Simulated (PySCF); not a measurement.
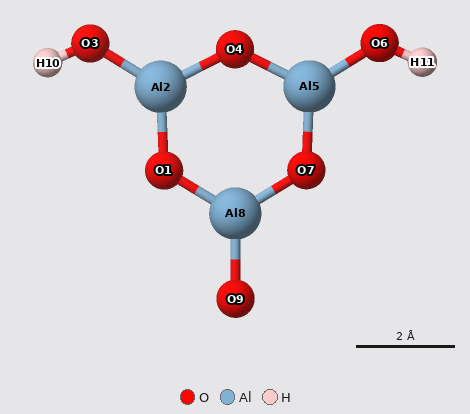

*The input geometry (ball-and-stick view, seen on its broad side; atoms are numbered from 1 in the order of the input). Sticks mark near contacts.*

Bond lengths as drawn: Al–O 1.69 to 1.74 Å and H–O 0.96 Å.

Al$_{3}$H$_{2}$O$_{6}$: EPR calculation

System: Al$_{3}$H$_{2}$O$_{6}$, multiplicity 2.
Method: UKS BHandHLYP, IGLO-III on Al O, pcH-1 on H, non-relativistic, mean-field spin-orbit, GIAO (PySCF 2.14.0).

**Log**
```
UKS, coarse grid
  cycle   1  E = -1179.84641065  |g| = 1.16e+00
  cycle   2  E = -1179.56053613  |g| = 1.48e+00
  cycle   3  E = -1180.32093335  |g| = 6.22e-02
  cycle   4  E = -1180.32211104  |g| = 4.25e-02
  cycle   5  E = -1180.32275042  |g| = 6.96e-03
  cycle   6  E = -1180.32277752  |g| = 3.76e-03
  cycle   7  E = -1180.32278496  |g| = 1.59e-03
  cycle   8  E = -1180.32278643  |g| = 4.52e-04
UKS, final grid
  cycle   1  E = -1180.32263954  |g| = 3.21e-04
  cycle   2  E = -1180.32263960  |g| = 3.05e-04
  cycle   3  E = -1180.32263963  |g| = 8.79e-05
  cycle   4  E = -1180.32263965  |g| = 4.58e-05
  cycle   5  E = -1180.32263965  |g| = 1.19e-05
E = -1180.32263965 Eh   <S^2> = 0.7538 (exact 0.7500)
g shifts (ppm)      1          2          3
  rmc          -286       -286       -286
  gc            -13         56         50
  oz_so         151      14305      65284
  total        -148      14076      65048
hyperfine (MHz)  atom isotope    a_iso     a_fc   dipolar eigenvalues
    0   17O      -3.54      -3.54     -2.42      1.08      1.34
    1  27Al       1.32       1.32     -0.40     -0.37      0.77
    2   17O       0.02       0.02     -0.13      0.06      0.07
    3   17O       0.08       0.08     -0.10     -0.01      0.11
    4  27Al       1.34       1.34     -0.41     -0.37      0.77
    5   17O       0.02       0.02     -0.13      0.06      0.07
    6   17O      -3.59      -3.59     -2.44      1.09      1.35
    7  27Al     -56.18     -56.18     -4.29      1.89      2.40
    8   17O     -53.34     -53.34   -265.47    130.77    134.70
    9    1H      -0.01      -0.01     -0.36     -0.34      0.70
   10    1H      -0.01      -0.01     -0.36     -0.34      0.70
```

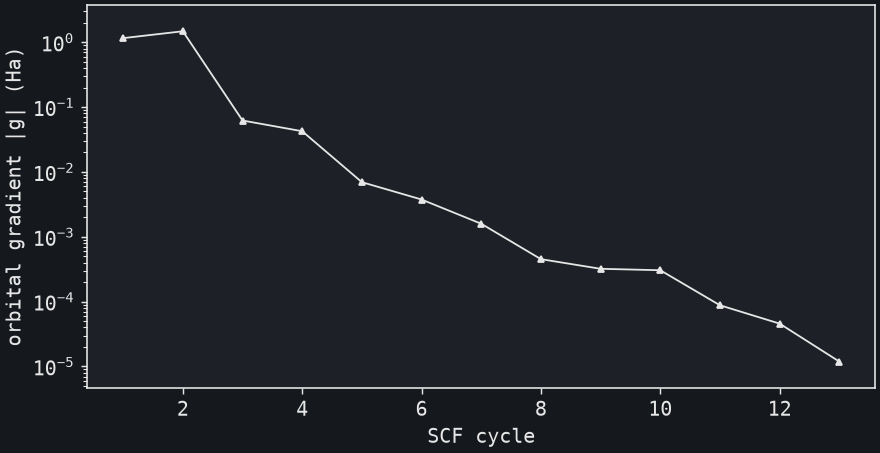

*Convergence of the self-consistent field: orbital gradient |g| against the SCF cycle.*

All cycles printed in the log are drawn one after another.

This output came from the following input.

**Input**
```
{"job": {"kind": "epr", "xc": "BHandHLYP"}, "charge": 0, "multiplicity": 2}
O      0.042294    -1.130002     1.426896
Al     0.989976     0.292038     1.284137
O      2.087086     0.816304     2.455931
O      0.740408     1.158391    -0.160622
Al    -0.318874     0.744736    -1.427773
O     -0.457441     1.691658    -2.818860
O     -1.209991    -0.697083    -1.164355
Al    -1.058348    -1.650172     0.237662
O     -1.996813    -3.105192     0.445604
H      2.261948     0.353860     3.276644
H     -1.047199     1.496483    -3.548039
```

The first line tells a small driver script what to run in PySCF; the rest is the geometry in Å.

Launch command:
```bash
OMP_NUM_THREADS=1 python <driver script> task.json out
```

**Key numbers**

- outcome: converged
- total energy: −1180.322640 hartree
- ⟨S²⟩: 0.754
- isotropic g: 2.0286
- hardware: 1 CPU thread, shared host
- wall time: 2.7 min
- peak memory: 1.4 GiB

**Notes**

Checks after the run noted: orbitally degenerate or nearly so: second-order g, spin-orbit hyperfine and D do not apply.

Hardware used: one thread of Arm Neoverse V1. The machine was shared with other jobs.
